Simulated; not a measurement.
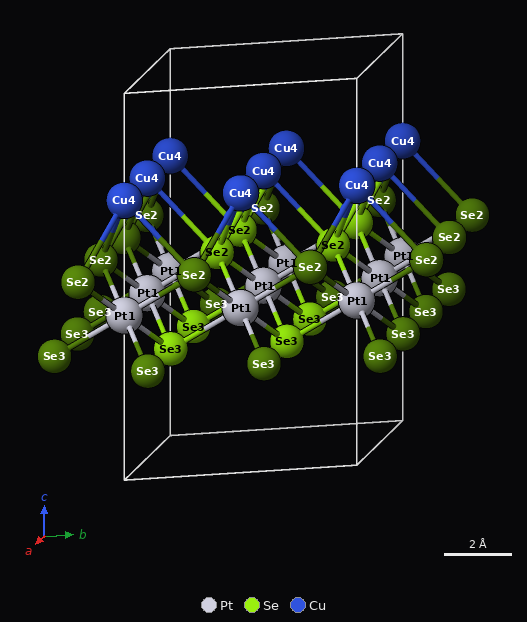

**Figure 1.** The input geometry (ball-and-stick view of the 2 × 2 repeat of the cell, with the vacuum cut short, seen slightly off an axis; neighbours outside the cell are drawn fainter; atoms are numbered from 1 in the order of the input).

## Run report: CuPtSe₂, single-point calculation (part 1 of 2)

CuPtSe₂ (slab, 4 atoms in the cell), computed with DFT PBE+D3(BJ), scalar-relativistic, plane waves, PAW, PAW set soft_1, spin-polarised.

Figures and captions count atoms from 1; the log counts them from 0 in places.

What the program printed
```
Engine: dft, aarch64-unknown-linux-gnu
Pseudopotentials: kind: paw
Pseudopotential: Pt, paw, valence charge 18, recommended cutoff 420 eV (normal), [file]
Pseudopotential: Se, paw, valence charge 16, recommended cutoff 420 eV (normal), [file]
Pseudopotential: Cu, paw, valence charge 19, recommended cutoff 420 eV (normal), [file]
Functional definition: PBE
  parameter kappa = 0.804
  parameter beta = 0.06672455060314922
  exchange = pbe_x(kappa = kappa, mu = beta*pi^2/3)
  correlation = pbe_c(beta = beta)
Crystal: 4 atoms, lattice volume = 234.949 Å³
Basis set: ecut = 420 eV, 4627 PW (Γ), exchange–correlation on 50×50×270 points (8 copies of the dense FFT grid, shifted against one another)
Bands: 42, of which v1, the nominal top of the filled ones, is band 35 counted from 1 (34 counted from 0)
Symmetry: 6 space group operations
k-points: 12 of 81 (time reversal used)
Non-local potential: Pt, projectors of the file, l = 0: 3, l = 1: 2, l = 2: 2, l = 3: 1
Non-local potential: Se, projectors of the file, l = 0: 2, l = 1: 2, l = 2: 3, l = 3: 1
Non-local potential: Cu, projectors of the file, l = 0: 3, l = 1: 2, l = 2: 3, l = 3: 1
PAW form: soft (Blöchl's): semilocal exchange-correlation on the pseudo side does not see the compensation charge
PAW one-centre angular grid: Pt, 590 points (default); XC on 64 Gauss nodes
PAW one-centre angular grid: Se, 590 points (default); XC on 64 Gauss nodes
PAW one-centre angular grid: Cu, 590 points (default); XC on 64 Gauss nodes
Initial density: superposition of atomic densities (neutral atoms: chi_scale 0, normalization atom)
Starting moments: Σ|m| = 1 μB on 1 of 4 sites
Initial wavefunctions: pseudopotential atomic-orbital guess
Functional: x = pbe(κ = 0.804, μ = 0.2195149727645171), c = pbe(β = 0.06672455060314922)
SCF iter   1: F=—  HF=-30088.896268 eV  |F-HF|=—  |Δ(HF+E_count)|=         —  Δρ=4.34e-2 (↑4.34e-2 ↓1.83e-2)  dr2=6.18e0  dr2_m=1.04e0  M=0.265 μB ∫|m|=0.393 μB  β_m=0.30  ethr=3.10e-3  p=-0.000 e·Å  D=-3.10e-6 V/Å  ΔV_dip=0.00 eV  dr2_dipole=3.96e-1  V_vac-E_F(+/−)=4.41/4.41 eV  ⟨swp⟩=8.2  Hψ=4361  notcnv=0  defer=6
efield: sawtooth ramp at fractional position 0.8053 (placed from the atoms, in the widest stretch of the axis that holds none; the zero of the levels goes with the place), width 0.0400; the density the first Hamiltonian is built on has a dipole p = -0.000 e·Å; the dipole correction subtracts the counter field D = -3.10e-6 V/Å, which shifts the + side's vacuum level by +0.00 eV against the − side's; the planar-averaged density in the ramp window peaks in size at 3.4e-6 e/Å³
preconditioner: auto → Resta (q_TF=auto, 2.224 Å⁻¹)  ε∞=4.1  [insulator: Δε(μ)=0.051 eV  Ē_g=7.894 eV  σ=0.050 eV  W_gap=0.52  n_scr=54 (ndim 8)  ℏωp=13.9 eV  f_vac=0.604  D(μ)=3.54/eV (n_scr^D=10)  ε∞_Penn≈4.1  vacuum switching on, ρ_ref=4.5e-3 e/Å³]
spin=Collinear: Resta preconditioning applied to the charge; magnetization (m = ρ↑ − ρ↓) channel mixes plain (no charge-response kernel on spin).
SCF iter   2: F=—  HF=-30088.327822 eV  |F-HF|=—  |Δ(HF+E_count)|=   5.68e-1  Δρ=3.62e-2 (↑1.70e-2 ↓3.62e-2)  dr2=1.76e0  dr2_m=1.29e0  M=0.129 μB ∫|m|=0.135 μB  β_m=0.30  ethr=3.10e-3  p=0.075 e·Å  D=5.75e-2 V/Å  ΔV_dip=-1.14 eV  dr2_dipole=3.28e-1  V_vac-E_F(+/−)=4.46/5.60 eV  ⟨swp⟩=2.7  Hψ=1638  notcnv=0  defer=61  κ⁻¹=1.0e0(r=1)
SCF iter   3: F=—  HF=-30088.154921 eV  |F-HF|=—  |Δ(HF+E_count)|=   1.73e-1  Δρ=1.90e-2 (↑1.90e-2 ↓1.68e-2)  dr2=3.22e-1  dr2_m=6.11e-1  M=0.063 μB ∫|m|=0.128 μB  β_m=0.30  ethr=2.56e-3  p=0.026 e·Å  D=1.98e-2 V/Å  ΔV_dip=-0.39 eV  dr2_dipole=5.03e-2  V_vac-E_F(+/−)=4.69/5.08 eV  ⟨swp⟩=2.1  Hψ=1454  notcnv=0  defer=68  κ⁻¹=8.0e-2(r=2)
SCF iter   4: F=—  HF=-30088.163239 eV  |F-HF|=—  |Δ(HF+E_count)|=   8.32e-3  Δρ=1.44e-2 (↑1.44e-2 ↓1.24e-2)  dr2=1.01e-1  dr2_m=3.46e-1  M=0.052 μB ∫|m|=0.099 μB  β_m=0.30  ethr=4.66e-4  p=0.042 e·Å  D=3.20e-2 V/Å  ΔV_dip=-0.63 eV  dr2_dipole=2.74e-5  V_vac-E_F(+/−)=4.57/5.21 eV  ⟨swp⟩=1.8  Hψ=1237  notcnv=0  defer=68  κ⁻¹=5.0e-3(r=3)
SCF iter   5: F=—  HF=-30088.173935 eV  |F-HF|=—  |Δ(HF+E_count)|=   1.07e-2  Δρ=1.03e-2 (↑9.73e-3 ↓1.03e-2)  dr2=3.55e-2  dr2_m=1.99e-1  M=0.039 μB ∫|m|=0.075 μB  β_m=0.30  ethr=1.47e-4  p=0.038 e·Å  D=2.91e-2 V/Å  ΔV_dip=-0.57 eV  dr2_dipole=5.83e-4  V_vac-E_F(+/−)=4.59/5.16 eV  ⟨swp⟩=1.9  Hψ=1057  notcnv=0  defer=68  κ⁻¹=1.3e-3(r=4)
SCF iter   6: F=—  HF=-30088.182786 eV  |F-HF|=—  |Δ(HF+E_count)|=   8.85e-3  Δρ=7.75e-3 (↑6.69e-3 ↓7.75e-3)  dr2=5.54e-3  dr2_m=1.11e-1  M=0.030 μB ∫|m|=0.058 μB  β_m=0.30  ethr=5.15e-5  p=0.030 e·Å  D=2.31e-2 V/Å  ΔV_dip=-0.46 eV  dr2_dipole=6.36e-4  V_vac-E_F(+/−)=4.61/5.07 eV  ⟨swp⟩=2.3  Hψ=1392  notcnv=0  defer=68  κ⁻¹=8.1e-5(r=5)
SCF iter   7: F=—  HF=-30088.188972 eV  |F-HF|=—  |Δ(HF+E_count)|=   6.19e-3  Δρ=5.73e-3 (↑5.00e-3 ↓5.73e-3)  dr2=1.41e-3  dr2_m=6.19e-2  M=0.023 μB ∫|m|=0.046 μB  β_m=0.35  ethr=8.04e-6  p=0.025 e·Å  D=1.90e-2 V/Å  ΔV_dip=-0.38 eV  dr2_dipole=1.58e-4  V_vac-E_F(+/−)=4.64/5.02 eV  ⟨swp⟩=2.0  Hψ=1216  notcnv=0  defer=68
Mixer restart at iter 7: flushing history
spin-set hold released at iteration 7 (site moments contracting): the magnetisation degrees of freedom join the quasi-Newton model from the next iteration; the mixer history was flushed
SCF iter   8: F=—  HF=-30088.192130 eV  |F-HF|=—  |Δ(HF+E_count)|=   3.16e-3  Δρ=3.80e-3 (↑3.71e-3 ↓3.80e-3)  dr2=4.96e-4  dr2_m=3.03e-2  M=0.017 μB ∫|m|=0.037 μB  β_m=0.39  ethr=2.05e-6  p=0.023 e·Å  D=1.79e-2 V/Å  ΔV_dip=-0.35 eV  dr2_dipole=4.82e-5  V_vac-E_F(+/−)=4.65/5.00 eV  ⟨swp⟩=1.5  Hψ=1040  notcnv=0  defer=68  κ⁻¹=1.0e0(r=1)
density mixer auto → broyden: no gap read (density of states about μ 0.75 of a free-electron gas's, 54 screened modes)
SCF iter   9: F=—  HF=-30088.195638 eV  |F-HF|=—  |Δ(HF+E_count)|=   3.51e-3  Δρ=1.12e-3 (↑4.01e-4 ↓1.12e-3)  dr2=4.14e-3  dr2_m=1.19e-3  M=0.005 μB ∫|m|=0.015 μB  β_m=0.30  ethr=7.19e-7  p=0.025 e·Å  D=1.96e-2 V/Å  ΔV_dip=-0.39 eV  dr2_dipole=1.42e-3  V_vac-E_F(+/−)=4.63/5.02 eV  ⟨swp⟩=2.0  Hψ=1536  notcnv=0  defer=68  κ⁻¹=1.8e-1(r=2)
SCF iter  10: F=—  HF=-30088.195644 eV  |F-HF|=—  |Δ(HF+E_count)|=   5.43e-6  Δρ=1.03e-4 (↑9.50e-5 ↓1.03e-4)  dr2=2.73e-5  dr2_m=1.68e-5  M=0.002 μB ∫|m|=0.009 μB  β_m=0.30  ethr=7.19e-7  p=0.023 e·Å  D=1.76e-2 V/Å  ΔV_dip=-0.35 eV  dr2_dipole=6.05e-7  V_vac-E_F(+/−)=4.64/4.99 eV  ⟨swp⟩=2.0  Hψ=1461  notcnv=0  defer=68  κ⁻¹=6.4e-4(r=3)
SCF iter  11: F=—  HF=-30088.195901 eV  |F-HF|=—  |Δ(HF+E_count)|=   2.57e-4  Δρ=7.66e-5 (↑7.66e-5 ↓6.29e-5)  dr2=1.95e-5  dr2_m=6.84e-6  M=0.002 μB ∫|m|=0.007 μB  β_m=0.31  ethr=3.96e-8  p=0.023 e·Å  D=1.75e-2 V/Å  ΔV_dip=-0.34 eV  dr2_dipole=5.55e-8  V_vac-E_F(+/−)=4.64/4.99 eV  ⟨swp⟩=2.0  Hψ=1890  notcnv=0  defer=68  κ⁻¹=1.2e-4(r=4)
SCF iter  12: F=—  HF=-30088.196037 eV  |F-HF|=—  |Δ(HF+E_count)|=   1.36e-4  Δρ=2.81e-5 (↑1.72e-5 ↓2.81e-5)  dr2=1.98e-6  dr2_m=7.36e-7  M=0.000 μB ∫|m|=0.001 μB  β_m=0.30  ethr=2.83e-8  p=0.022 e·Å  D=1.72e-2 V/Å  ΔV_dip=-0.34 eV  dr2_dipole=4.71e-8  V_vac-E_F(+/−)=4.64/4.98 eV  ⟨swp⟩=2.0  Hψ=1772  notcnv=0  defer=68  κ⁻¹=1.3e-5(r=5)
SCF iter  13: F=—  HF=-30088.196036 eV  |F-HF|=—  |Δ(HF+E_count)|=   3.81e-7  Δρ=9.80e-6 (↑9.63e-6 ↓9.80e-6)  dr2=5.01e-7  dr2_m=9.52e-8  M=0.000 μB ∫|m|=0.001 μB  β_m=0.46  ethr=2.86e-9  p=0.022 e·Å  D=1.71e-2 V/Å  ΔV_dip=-0.34 eV  dr2_dipole=5.49e-9  V_vac-E_F(+/−)=4.64/4.98 eV  ⟨swp⟩=2.0  Hψ=1463  notcnv=0  defer=68  κ⁻¹=5.9e-6(r=6)
SCF iter  14: F=—  HF=-30088.196045 eV  |F-HF|=—  |Δ(HF+E_count)|=   8.70e-6  Δρ=8.39e-6 (↑8.39e-6 ↓3.61e-6)  dr2=1.71e-7  dr2_m=2.01e-8  M=0.000 μB ∫|m|=0.000 μB  β_m=0.52  ethr=7.26e-10  p=0.022 e·Å  D=1.71e-2 V/Å  ΔV_dip=-0.34 eV  dr2_dipole=9.25e-9  V_vac-E_F(+/−)=4.64/4.98 eV  ⟨swp⟩=2.0  Hψ=1772  notcnv=0  defer=68  κ⁻¹=2.1e-7(r=7)
SCF iter  15: F=—  HF=-30088.196046 eV  |F-HF|=—  |Δ(HF+E_count)|=   7.86e-7  Δρ=4.04e-6 (↑4.04e-6 ↓1.90e-6)  dr2=4.05e-8  dr2_m=4.20e-9  M=0.000 μB ∫|m|=0.000 μB  β_m=0.58  ethr=1.45e-10  p=0.022 e·Å  D=1.71e-2 V/Å  ΔV_dip=-0.34 eV  dr2_dipole=1.10e-9  V_vac-E_F(+/−)=4.64/4.98 eV  ⟨swp⟩=12.0  Hψ=4701  notcnv=0  κ⁻¹=3.6e-8(r=8)
SCF iter  16: F=—  HF=-30088.196046 eV  |F-HF|=—  |Δ(HF+E_count)|=   5.41e-7  Δρ=2.27e-6 (↑2.27e-6 ↓1.39e-6)  dr2=2.19e-8  dr2_m=9.82e-10  M=0.000 μB ∫|m|=0.000 μB  β_m=0.51  ethr=5.88e-11  p=0.022 e·Å  D=1.71e-2 V/Å  ΔV_dip=-0.34 eV  dr2_dipole=6.97e-10  V_vac-E_F(+/−)=4.64/4.98 eV  ⟨swp⟩=5.1  Hψ=3846  notcnv=0  κ⁻¹=7.4e-9(r=8)
SCF iter  17: F=-30088.196046 eV  HF=-30088.196046 eV  |F-HF|=1.80e-9  |Δ(HF+E_count)|=   3.84e-8  Δρ=2.57e-7 (↑2.31e-7 ↓2.57e-7)  dr2=4.19e-10  dr2_m=4.19e-11  M=0.000 μB ∫|m|=0.000 μB  ethr=3.18e-11  p=0.022 e·Å  D=1.71e-2 V/Å  ΔV_dip=-0.34 eV  dr2_dipole=3.41e-12  V_vac-E_F(+/−)=4.64/4.98 eV  ⟨swp⟩=4.4  Hψ=3077  notcnv=0
SCF 1 converged in 17 iterations: F = -30088.196046 eV  dr2 = 4.19e-10
  greatest PAW one-centre occupation: 1.000 electrons in one spin orbital (limit 2), on the Cu atom at site 3 (counted from 0), in its partial waves of l = 0
```

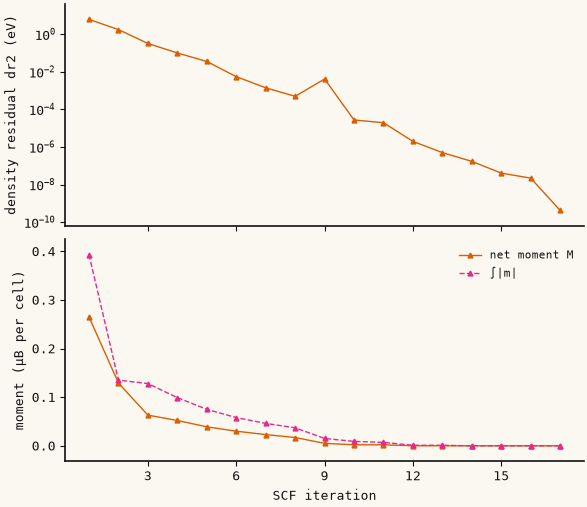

**Figure 2.** Convergence of the self-consistent field: density residual dr2 and magnetic moment against the SCF iteration. The residual comes down, with one marked jump up, by a factor of about 8, at step 9. The net moment goes from 0.3 to 0.0 μB per cell, and ∫|m| falls to zero.

Run time: the PBE+D3(BJ) single point behind this (4 atoms in its input) took 36 s on one thread of Arm Neoverse V2, with a peak memory of 0.52 GiB. Launch command: `dft run input.yaml --threads 1 --pin off --max-ram 3072MiB --backend cpu --events-out ev --progress --plain --runs-dir out`. The host was shared, so the time is rough. The program was a development build.
